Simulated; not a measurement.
# BH₃: geometry relaxation (part 1 of 3)

- system: BH₃ (P1, 8 atoms in the cell)
- method: DFT PBE, scalar-relativistic, plane waves, PAW

The structure was made by swapping elements on the sites of another compound; it need not be a known phase. The run did not end well. It belongs to a series of runs on one base structure; here: Ni3Sn (D0_19) type (P6_3/mmc, No. 194); cell x1, atoms moved at random (sigma 0.05 Å) and cell strained at random (1.5 %), then relaxed without symmetry. Figures and captions count atoms from 1; the log counts them from 0 in places.

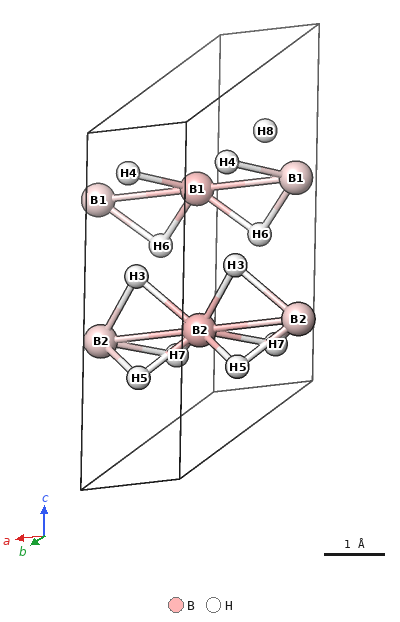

The structure as given in the input (ball-and-stick view of the cell of the calculation, set on other vectors, seen at an oblique angle; neighbours outside the cell are drawn fainter; atoms are numbered from 1 in the order of the input).

## The input
```yaml
crystal:
  lattice:
    - [-0.0065742345, 0.02523805, 1.8406274992]
    - [6.1677626488, -0.0690330854, -0.0222030872]
    - [-3.1436657301, 5.4881119967, 0.0849182398]
  atoms:
    - { symbol: B, position: [0.23661132, 0.3189809232, 0.6533332436] }
    - { symbol: B, position: [0.7337851389, 0.6652040578, 0.3342093213] }
    - { symbol: H, position: [0.2139776529, 0.7608294295, 0.5276967541] }
    - { symbol: H, position: [0.7930264887, 0.2359174238, 0.7644454912] }
    - { symbol: H, position: [0.2472246349, 0.4796140017, 0.2415144328] }
    - { symbol: H, position: [0.7560212696, 0.2429125334, 0.4840151172] }
    - { symbol: H, position: [0.2487980788, 0.7513198516, 0.2252529078] }
    - { symbol: H, position: [0.7705554162, 0.545221779, 0.7695327319] }
basis:
  ecutwfc: 420
kpoints:
  mp_grid: { grid: [12, 6, 6] }
hamiltonian:
  xc: pbe
scf:
  occupations: { method: gaussian, width: 0.1 }
output:
  forces: true
  stress: true
  eigenvalues: true
relax:
  adjacent_minimum: "off"
  f_tol: 0.015
  max_steps: 120
  cell: { stress_tol: 0.15 }
```

Launched with:
```bash
dft run input.yaml --threads 1 --pin off --max-ram 2560MiB --backend cpu --events-out ev --progress --plain --runs-dir out
```

## Output
```
Engine: dft, x86_64-unknown-linux-gnu
Pseudopotentials: kind: paw
Pseudopotential: B, paw, valence charge 3, recommended cutoff 420 eV (normal), B.paw
Pseudopotential: H, paw, valence charge 1, recommended cutoff 420 eV (normal), H.paw
Functional definition: PBE
  parameter kappa = 0.804
  parameter beta = 0.06672455060314922
  exchange = pbe_x(kappa = kappa, mu = beta*pi^2/3)
  correlation = pbe_c(beta = beta)
Crystal: 8 atoms, lattice volume = 61.892 Å³
Basis set: ecut = 420 eV, 1189 PW (Γ), exchange–correlation on 30×90×90 points (8 copies of the dense FFT grid, shifted against one another)
Bands: 14, of which v1, the nominal top of the filled ones, is band 6 counted from 1 (5 counted from 0)
Symmetry: 1 space group operations
Space group: P1 (ITA 1), of the structure as read, at distance tolerance 4.0e-5 Å
k-points: 220 of 432 (time reversal used)
Non-local potential: B, projectors of the file, l = 0: 2, l = 1: 2, l = 2: 1
Non-local potential: H, projectors of the file, l = 0: 2, l = 1: 1
PAW form: soft (Blöchl's): semilocal exchange-correlation on the pseudo side does not see the compensation charge
PAW one-centre angular grid: B, 110 points (default); XC on 64 Gauss nodes
PAW one-centre angular grid: H, 110 points (default); XC on 64 Gauss nodes
Initial density: superposition of atomic densities (neutral atoms: chi_scale 0, normalization atom), corrected by the library's trained network
Initial wavefunctions: pseudopotential atomic-orbital guess
Functional: x = pbe(κ = 0.804, μ = 0.2195149727645171), c = pbe(β = 0.06672455060314922)
SCF iter   1: F=—  HF=-401.345989 eV  |F-HF|=—  |Δ(HF+E_count)|=         —  Δρ=1.24e-2  dr2=1.95e-1  ethr=1.77e-3  ⟨swp⟩=5.8  Hψ=18574  notcnv=0  defer=122
preconditioner: auto → LDOS  [metal: Δε(μ)=0.008 eV  Ē_g=13.504 eV  σ=0.100 eV  W_gap=0.04  n_scr=12 (ndim 8)  ℏωp=16.4 eV  f_vac=0.106  D(μ)=3.14/eV (n_scr^D=18)  β→1.0]
SCF iter   2: F=—  HF=-401.304219 eV  |F-HF|=—  |Δ(HF+E_count)|=   4.18e-2  Δρ=3.81e-3  dr2=1.49e-2  ethr=1.63e-3  ⟨swp⟩=2.0  Hψ=6055  notcnv=0  defer=477
SCF iter   3: F=—  HF=-401.305135 eV  |F-HF|=—  |Δ(HF+E_count)|=   9.16e-4  Δρ=1.16e-3  dr2=1.52e-3  ethr=1.24e-4  ⟨swp⟩=2.6  Hψ=4069  notcnv=0  defer=477
SCF iter   4: F=—  HF=-401.304911 eV  |F-HF|=—  |Δ(HF+E_count)|=   2.24e-4  Δρ=4.58e-4  dr2=1.06e-4  ethr=1.27e-5  ⟨swp⟩=2.0  Hψ=3656  notcnv=0  defer=477
SCF iter   5: F=—  HF=-401.304937 eV  |F-HF|=—  |Δ(HF+E_count)|=   2.65e-5  Δρ=1.30e-4  dr2=1.75e-5  ethr=8.83e-7  ⟨swp⟩=2.4  Hψ=3994  notcnv=0  defer=477
SCF iter   6: F=—  HF=-401.304937 eV  |F-HF|=—  |Δ(HF+E_count)|=   4.08e-8  Δρ=3.49e-5  dr2=8.71e-7  ethr=1.46e-7  ⟨swp⟩=2.3  Hψ=3777  notcnv=0  defer=477
SCF iter   7: F=-401.304937 eV  HF=-401.304937 eV  |F-HF|=1.45e-8  |Δ(HF+E_count)|=   4.04e-8  Δρ=8.62e-6  dr2=4.76e-8  ethr=8.33e-10  ⟨swp⟩=9.9  Hψ=15920  notcnv=0
SCF 1 converged in 7 iterations: F = -401.304937 eV  dr2 = 4.76e-8
  greatest PAW one-centre occupation: 0.509 electrons in one spin orbital (limit 2), on the B atom at site 1 (counted from 0), in its partial waves of l = 0
relax step   1: F+E_penalty+E_count = -401.30493744 eV  Δ(F+E_penalty+E_count) = +0.000e0 eV  max|allowed force component| = 2.194e0 eV/Å  Δτ_max = 0.0000 Å  P = +6.132 GPa  Ω = 61.892 Å³  (7 SCF iters, dr2 threshold 1.00e-7 eV, accepted)
Crystal: 8 atoms, lattice volume = 63.920 Å³
Basis set: ecut = 420 eV, 1233 PW (Γ), exchange–correlation on 30×90×90 points (8 copies of the dense FFT grid, shifted against one another)
Initial density: handed on by an earlier stage of this run
Initial wavefunctions: those handed on with the density
iter 1 solved again at ethr=2.73e-3 eV; its pass at ethr=3.10e-3 eV (dr2=3.27e-1 eV) is discarded
SCF iter   1: F=—  HF=-401.826806 eV  |F-HF|=—  |Δ(HF+E_count)|=         —  Δρ=2.54e-2  dr2=3.28e-1  ethr=2.73e-3  ⟨swp⟩=1.2  Hψ=23178  notcnv=0
preconditioner: auto → LDOS  [metal: Δε(μ)=0.014 eV  Ē_g=13.179 eV  σ=0.100 eV  W_gap=0.08  n_scr=12 (ndim 8)  ℏωp=16.1 eV  f_vac=0.168  D(μ)=1.47/eV (n_scr^D=12)  β→1.0]
SCF iter   2: F=—  HF=-401.773493 eV  |F-HF|=—  |Δ(HF+E_count)|=   5.33e-2  Δρ=8.27e-3  dr2=8.77e-2  ethr=2.73e-3  ⟨swp⟩=3.1  Hψ=5923  notcnv=0  defer=1
SCF iter   3: F=—  HF=-401.760183 eV  |F-HF|=—  |Δ(HF+E_count)|=   1.33e-2  Δρ=1.74e-3  dr2=2.80e-3  ethr=7.31e-4  ⟨swp⟩=2.1  Hψ=5673  notcnv=0  defer=295
SCF iter   4: F=—  HF=-401.759995 eV  |F-HF|=—  |Δ(HF+E_count)|=   1.88e-4  Δρ=4.93e-4  dr2=1.16e-4  ethr=2.33e-5  ⟨swp⟩=1.6  Hψ=3719  notcnv=0  defer=304
SCF iter   5: F=—  HF=-401.760043 eV  |F-HF|=—  |Δ(HF+E_count)|=   4.87e-5  Δρ=1.15e-4  dr2=1.22e-5  ethr=9.65e-7  ⟨swp⟩=2.6  Hψ=4076  notcnv=0  defer=307
SCF iter   6: F=-401.760044 eV  HF=-401.760044 eV  |F-HF|=2.25e-8  |Δ(HF+E_count)|=   1.81e-7  Δρ=2.23e-5  dr2=3.11e-7  ethr=6.67e-9  ⟨swp⟩=7.2  Hψ=17339  notcnv=0
SCF 2 converged in 6 iterations: F = -401.760044 eV  dr2 = 3.11e-7
  greatest PAW one-centre occupation: 0.504 electrons in one spin orbital (limit 2), on the B atom at site 1 (counted from 0), in its partial waves of l = 0
relax step   2: F+E_penalty+E_count = -401.76004366 eV  Δ(F+E_penalty+E_count) = -4.551e-1 eV  max|allowed force component| = 1.620e0 eV/Å  Δτ_max = 0.1945 Å  P = +2.834 GPa  Ω = 63.920 Å³  energy of the carried Pulay correction = -3.320e-3 eV  (6 SCF iters, dr2 threshold 8.00e-7 eV, accepted)
[... from here on the SCF iterations and repeated set-up lines of each step are left out, up to the last step ...]
SCF 3 converged in 7 iterations: F = -402.417858 eV  dr2 = 2.13e-7
relax step   3: F+E_penalty+E_count = -402.41785800 eV  Δ(F+E_penalty+E_count) = -6.578e-1 eV  max|allowed force component| = 1.592e0 eV/Å  Δτ_max = 0.1945 Å  P = +1.166 GPa  Ω = 66.238 Å³  energy of the carried Pulay correction = -6.985e-3 eV  (7 SCF iters, dr2 threshold 8.00e-7 eV, accepted)
SCF 4 converged in 7 iterations: F = -403.129098 eV  dr2 = 7.31e-7
relax step   4: F+E_penalty+E_count = -403.12909795 eV  Δ(F+E_penalty+E_count) = -7.112e-1 eV  max|allowed force component| = 1.830e0 eV/Å  Δτ_max = 0.1948 Å  P = +1.551 GPa  Ω = 68.659 Å³  energy of the carried Pulay correction = -1.068e-2 eV  (7 SCF iters, dr2 threshold 8.00e-7 eV, accepted)
SCF 5 converged in 6 iterations: F = -404.037936 eV  dr2 = 3.91e-7
relax step   5: F+E_penalty+E_count = -404.03793609 eV  Δ(F+E_penalty+E_count) = -9.088e-1 eV  max|allowed force component| = 1.993e0 eV/Å  Δτ_max = 0.1949 Å  P = +2.329 GPa  Ω = 70.715 Å³  energy of the carried Pulay correction = -1.371e-2 eV  (6 SCF iters, dr2 threshold 8.00e-7 eV, accepted)
SCF 6 converged in 6 iterations: F = -404.813860 eV  dr2 = 4.68e-7
relax step   6: F+E_penalty+E_count = -404.81385990 eV  Δ(F+E_penalty+E_count) = -7.759e-1 eV  max|allowed force component| = 1.216e0 eV/Å  Δτ_max = 0.1973 Å  P = +3.002 GPa  Ω = 72.628 Å³  energy of the carried Pulay correction = -1.644e-2 eV  (6 SCF iters, dr2 threshold 8.00e-7 eV, accepted)
SCF 7 converged in 6 iterations: F = -405.246661 eV  dr2 = 1.85e-7
relax step   7: F+E_penalty+E_count = -405.24666133 eV  Δ(F+E_penalty+E_count) = -4.328e-1 eV  max|allowed force component| = 8.358e-1 eV/Å  Δτ_max = 0.1277 Å  P = +0.941 GPa  Ω = 76.718 Å³  energy of the carried Pulay correction = -2.204e-2 eV  (6 SCF iters, dr2 threshold 8.00e-7 eV, accepted)
SCF 8 converged in 6 iterations: F = -405.605108 eV  dr2 = 4.09e-7
relax step   8: F+E_penalty+E_count = -405.60510783 eV  Δ(F+E_penalty+E_count) = -3.584e-1 eV  max|allowed force component| = 4.585e-1 eV/Å  Δτ_max = 0.1948 Å  P = -0.666 GPa  Ω = 79.834 Å³  energy of the carried Pulay correction = -2.609e-2 eV  (6 SCF iters, dr2 threshold 8.00e-7 eV, accepted)
SCF 9 converged in 6 iterations: F = -405.763264 eV  dr2 = 4.07e-7
relax step   9: F+E_penalty+E_count = -405.76326429 eV  Δ(F+E_penalty+E_count) = -1.582e-1 eV  max|allowed force component| = 1.607e-1 eV/Å  Δτ_max = 0.1722 Å  P = +0.289 GPa  Ω = 84.070 Å³  energy of the carried Pulay correction = -3.133e-2 eV  (6 SCF iters, dr2 threshold 8.00e-7 eV, accepted)
SCF 10 converged in 5 iterations: F = -405.776262 eV  dr2 = 3.34e-7
relax step  10: F+E_penalty+E_count = -405.77626234 eV  Δ(F+E_penalty+E_count) = -1.300e-2 eV  max|allowed force component| = 1.080e-1 eV/Å  Δτ_max = 0.0513 Å  P = +0.062 GPa  Ω = 83.641 Å³  energy of the carried Pulay correction = -3.081e-2 eV  (5 SCF iters, dr2 threshold 8.00e-7 eV, accepted)
SCF 11 converged in 6 iterations: F = -405.784703 eV  dr2 = 4.37e-8
relax step  11: F+E_penalty+E_count = -405.78470256 eV  Δ(F+E_penalty+E_count) = -8.440e-3 eV  max|allowed force component| = 9.090e-2 eV/Å  Δτ_max = 0.0718 Å  P = -0.034 GPa  Ω = 82.390 Å³  energy of the carried Pulay correction = -2.929e-2 eV  (6 SCF iters, dr2 threshold 8.00e-7 eV, accepted)
SCF 12 converged in 4 iterations: F = -405.784873 eV  dr2 = 3.88e-7
relax step  12: F+E_penalty+E_count = -405.78487255 eV  Δ(F+E_penalty+E_count) = -1.700e-4 eV  max|allowed force component| = 8.837e-2 eV/Å  Δτ_max = 0.0108 Å  P = -0.041 GPa  Ω = 82.435 Å³  energy of the carried Pulay correction = -2.934e-2 eV  (4 SCF iters, dr2 threshold 5.16e-7 eV, accepted)
SCF 13 converged in 5 iterations: F = -405.786037 eV  dr2 = 2.35e-7
relax step  13: F+E_penalty+E_count = -405.78603708 eV  Δ(F+E_penalty+E_count) = -1.165e-3 eV  max|allowed force component| = 3.064e-2 eV/Å  Δτ_max = 0.0332 Å  P = -0.011 GPa  Ω = 82.186 Å³  energy of the carried Pulay correction = -2.904e-2 eV  (5 SCF iters, dr2 threshold 4.88e-7 eV, accepted)
SCF 14 converged in 6 iterations: F = -405.786660 eV  dr2 = 1.17e-8
relax step  14: F+E_penalty+E_count = -405.78665965 eV  Δ(F+E_penalty+E_count) = -6.226e-4 eV  max|allowed force component| = 3.734e-2 eV/Å  Δτ_max = 0.0382 Å  P = +0.018 GPa  Ω = 81.915 Å³  energy of the carried Pulay correction = -2.870e-2 eV  (6 SCF iters, dr2 threshold 5.87e-8 eV, accepted)
SCF 15 converged in 6 iterations: F = -405.787114 eV  dr2 = 6.24e-9
relax step  15: F+E_penalty+E_count = -405.78711426 eV  Δ(F+E_penalty+E_count) = -4.546e-4 eV  max|allowed force component| = 1.604e-2 eV/Å  Δτ_max = 0.0274 Å  P = +0.018 GPa  Ω = 81.696 Å³  energy of the carried Pulay correction = -2.843e-2 eV  (6 SCF iters, dr2 threshold 8.71e-8 eV, accepted)
SCF 16 converged in 6 iterations: F = -405.787314 eV  dr2 = 2.57e-9
relax step  16: F+E_penalty+E_count = -405.78731390 eV  Δ(F+E_penalty+E_count) = -1.996e-4 eV  max|allowed force component| = 6.985e-3 eV/Å  Δτ_max = 0.0161 Å  P = -0.001 GPa  Ω = 81.608 Å³  energy of the carried Pulay correction = -2.832e-2 eV  (6 SCF iters, dr2 threshold 1.61e-8 eV, accepted)
SCF 17 converged in 7 iterations: F = -405.787474 eV  dr2 = 6.67e-10
relax step  17: F+E_penalty+E_count = -405.78747351 eV  Δ(F+E_penalty+E_count) = -1.596e-4 eV  max|allowed force component| = 5.701e-3 eV/Å  Δτ_max = 0.0230 Å  P = +0.003 GPa  Ω = 81.535 Å³  energy of the carried Pulay correction = -2.823e-2 eV  (7 SCF iters, accepted)
SCF 18 converged in 6 iterations: F = -405.858099 eV  dr2 = 5.42e-11
relax step  18: F+E_penalty+E_count = -405.85809884 eV  Δ(F+E_penalty+E_count) = -7.063e-2 eV  max|allowed force component| = 2.037e-2 eV/Å  Δτ_max = 0.0000 Å  P = +0.600 GPa  Ω = 81.535 Å³  stress off target by 8.88e-1 GPa  SCF on the basis re-selected at this cell (its energy is not comparable with the rows above)  (6 SCF iters)
SCF 19 converged in 6 iterations: F = -405.863918 eV  dr2 = 3.24e-7
relax step  19: F+E_penalty+E_count = -405.86391770 eV  Δ(F+E_penalty+E_count) = -5.819e-3 eV  max|allowed force component| = 3.631e-2 eV/Å  Δτ_max = 0.1047 Å  P = +0.347 GPa  Ω = 83.980 Å³  energy of the carried Pulay correction = -3.496e-3 eV  (6 SCF iters, dr2 threshold 8.00e-7 eV, accepted)
SCF 20 converged in 6 iterations: F = -405.863608 eV  dr2 = 2.67e-7
relax step  20: F+E_penalty+E_count = -405.86360781 eV  Δ(F+E_penalty+E_count) = +3.099e-4 eV  max|allowed force component| = 4.389e-2 eV/Å  Δτ_max = 0.1132 Å  P = +0.048 GPa  Ω = 88.830 Å³  energy of the carried Pulay correction = -1.113e-2 eV  (6 SCF iters, dr2 threshold 6.94e-7 eV, accepted)
SCF 21 converged in 6 iterations: F = -405.860613 eV  dr2 = 1.11e-8
relax step  21: F+E_penalty+E_count = -405.86061263 eV  Δ(F+E_penalty+E_count) = +2.995e-3 eV  max|allowed force component| = 5.321e-2 eV/Å  Δτ_max = 0.0401 Å  P = -0.042 GPa  Ω = 91.710 Å³  energy of the carried Pulay correction = -1.612e-2 eV  (6 SCF iters, dr2 threshold 2.09e-7 eV, accepted)
SCF 22 converged in 6 iterations: F = -405.860432 eV  dr2 = 2.95e-8
relax step  22: F+E_penalty+E_count = -405.86043175 eV  Δ(F+E_penalty+E_count) = +1.809e-4 eV  max|allowed force component| = 1.066e-2 eV/Å  Δτ_max = 0.0619 Å  P = +0.008 GPa  Ω = 92.604 Å³  energy of the carried Pulay correction = -1.767e-2 eV  (6 SCF iters, dr2 threshold 2.09e-7 eV, accepted)
SCF 23 converged in 8 iterations: F = -405.858836 eV  dr2 = 4.99e-11
relax step  23: F+E_penalty+E_count = -405.85883598 eV  Δ(F+E_penalty+E_count) = +1.596e-3 eV  max|allowed force component| = 2.427e-2 eV/Å  Δτ_max = 0.0354 Å  P = -0.023 GPa  Ω = 93.560 Å³  energy of the carried Pulay correction = -1.948e-2 eV  (8 SCF iters, accepted)
SCF 24 converged in 6 iterations: F = -405.858355 eV  dr2 = 3.65e-9
relax step  24: F+E_penalty+E_count = -405.85835538 eV  Δ(F+E_penalty+E_count) = +4.806e-4 eV  max|allowed force component| = 3.657e-3 eV/Å  Δτ_max = 0.0171 Å  P = +0.003 GPa  Ω = 93.852 Å³  energy of the carried Pulay correction = -2.005e-2 eV  (6 SCF iters, dr2 threshold 3.68e-8 eV, accepted)
SCF 25 converged in 7 iterations: F = -405.858034 eV  dr2 = 3.77e-10
relax step  25: F+E_penalty+E_count = -405.85803405 eV  Δ(F+E_penalty+E_count) = +3.213e-4 eV  max|allowed force component| = 2.345e-2 eV/Å  Δτ_max = 0.0359 Å  P = -0.046 GPa  Ω = 94.056 Å³  energy of the carried Pulay correction = -2.044e-2 eV  (7 SCF iters, accepted)
SCF 26 converged in 6 iterations: F = -405.858286 eV  dr2 = 5.32e-9
relax step  26: F+E_penalty+E_count = -405.85828619 eV  Δ(F+E_penalty+E_count) = -2.521e-4 eV  max|allowed force component| = 3.176e-3 eV/Å  Δτ_max = 0.0233 Å  P = -0.008 GPa  Ω = 93.966 Å³  energy of the carried Pulay correction = -2.028e-2 eV  (6 SCF iters, dr2 threshold 3.44e-8 eV, accepted)
Basis set: ecut = 420 eV, 1851 PW (Γ), exchange–correlation on 30×96×108 points (8 copies of the dense FFT grid, shifted against one another)
iter 1 solved again at ethr=4.79e-7 eV; its pass at ethr=3.10e-3 eV (dr2=5.74e-5 eV) is discarded
SCF iter   1: F=—  HF=-405.878099 eV  |F-HF|=—  |Δ(HF+E_count)|=         —  Δρ=7.80e-4  dr2=4.43e-5  ethr=4.79e-7  ⟨swp⟩=2.9  Hψ=26719  notcnv=0
preconditioner: auto → none  [insulator: Δε(μ)=3.327 eV  Ē_g=12.454 eV  σ=0.100 eV  W_gap=1.00  n_scr=12 (ndim 8)  ℏωp=13.3 eV  f_vac=0.245  D(μ)=0.00/eV (n_scr^D=0)  ε∞_Penn≈2.1]
SCF iter   2: F=—  HF=-405.882448 eV  |F-HF|=—  |Δ(HF+E_count)|=   4.35e-3  Δρ=3.96e-4  dr2=1.15e-5  ethr=3.69e-7  ⟨swp⟩=2.0  Hψ=5243  notcnv=0
SCF iter   3: F=—  HF=-405.884186 eV  |F-HF|=—  |Δ(HF+E_count)|=   1.74e-3  Δρ=3.52e-5  dr2=1.08e-6  ethr=9.57e-8  ⟨swp⟩=2.1  Hψ=6156  notcnv=0
SCF iter   4: F=—  HF=-405.884193 eV  |F-HF|=—  |Δ(HF+E_count)|=   6.85e-6  Δρ=6.16e-6  dr2=2.48e-8  ethr=8.96e-9  ⟨swp⟩=2.2  Hψ=4123  notcnv=0
SCF iter   5: F=—  HF=-405.884193 eV  |F-HF|=—  |Δ(HF+E_count)|=   1.07e-7  Δρ=1.40e-6  dr2=7.42e-10  ethr=2.07e-10  ⟨swp⟩=2.1  Hψ=4365  notcnv=0
SCF iter   6: F=-405.884193 eV  HF=-405.884193 eV  |F-HF|=3.77e-10  |Δ(HF+E_count)|=   2.17e-9  Δρ=1.47e-7  dr2=9.13e-12  ethr=6.00e-12  ⟨swp⟩=5.4  Hψ=12826  notcnv=0
SCF 27 converged in 6 iterations: F = -405.884193 eV  dr2 = 9.13e-12
  greatest PAW one-centre occupation: 0.549 electrons in one spin orbital (limit 2), on the B atom at site 1 (counted from 0), in its partial waves of l = 0
relax step  27: F+E_penalty+E_count = -405.88419270 eV  Δ(F+E_penalty+E_count) = -2.591e-2 eV  max|allowed force component| = 9.999e-3 eV/Å  Δτ_max = 0.0000 Å  P = +0.068 GPa  Ω = 93.966 Å³  stress off target by 2.16e-1 GPa  SCF on the basis re-selected at this cell (its energy is not comparable with the rows above)  (6 SCF iters)
basis re-selected at this cell: Δ(F+E_penalty+E_count) = -2.591e-2 eV, ΔP = +0.076 GPa vs the last step (what re-selecting the basis moved, of the pressure what is left beyond the Pulay correction that the steps carried, after the strain that the cell walked since its last selection, with what the two solves' SCF thresholds leave and, on support functions, any second-order correction that the steps lacked; it is no measure of the basis error at this ecutwfc). The dense FFT grid was sized anew with the basis: this SCF ran on 15×48×54 points, the steps before it on 15×45×48, so part of this shift can come from that change (see relax.cell in the input reference). This SCF's stress stands 2.16e-1 GPa from its target on what of the cell is left free (relax.cell.stress_tol is 1.50e-1 GPa) and its largest allowed force component is 1.00e-2 eV/Å (relax.f_tol is 1.50e-2 eV/Å): not within both, so this SCF does not close the relaxation
Crystal: 8 atoms, lattice volume = 97.613 Å³
Basis set: ecut = 420 eV, 1915 PW (Γ), exchange–correlation on 30×96×108 points (8 copies of the dense FFT grid, shifted against one another)
SCF iter   1: F=—  HF=-406.054832 eV  |F-HF|=—  |Δ(HF+E_count)|=         —  Δρ=4.02e-2  dr2=8.08e-1  ethr=3.10e-3  ⟨swp⟩=7.0  Hψ=21556  notcnv=0  defer=29
```

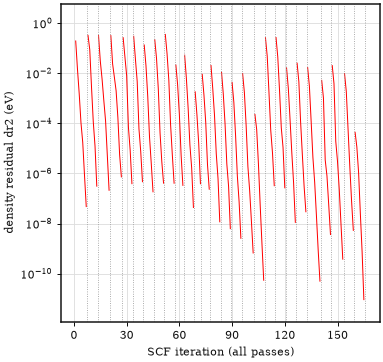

Convergence of the self-consistent field: density residual dr2 against the SCF iteration. Dotted lines part the SCF passes that the log prints in full.

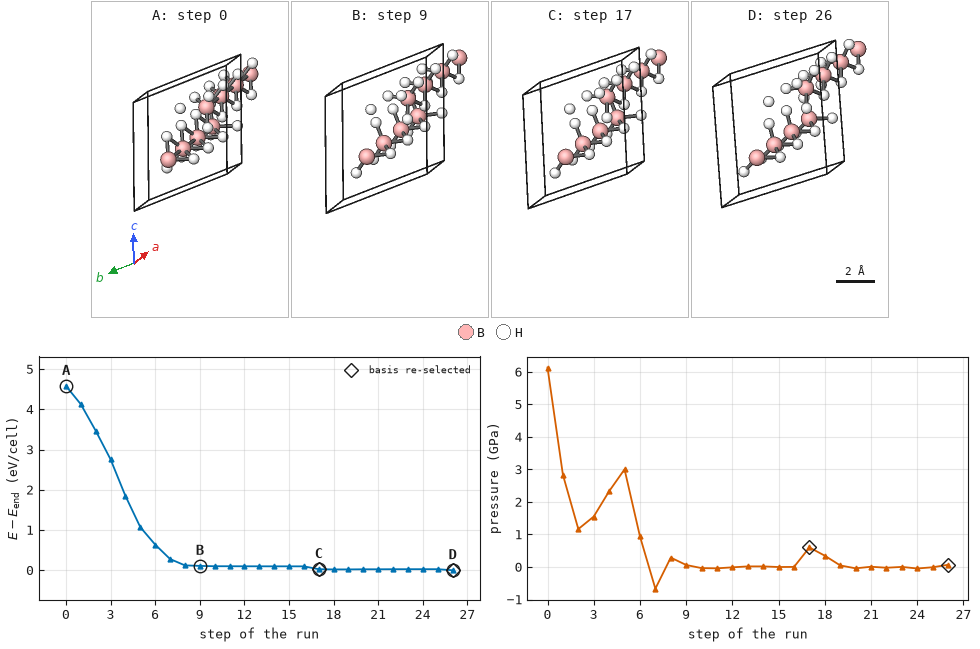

Frames of the relaxation (ball-and-stick view of the cell of the calculation, set on other vectors, repeated 4 × 1 × 1, seen at an oblique angle) above the curves, on which the letters mark them (the first geometry is step 0 here and step 1 in the log).

Run time: the PBE cell relaxation behind this (8 atoms in its input) was stopped at its time limit after 4.7 min of wall time on one thread of Intel Xeon 6975P-C (Granite Rapids), with a peak memory of 0.65 GiB. The host was shared, so the time is rough. The program was a development build.
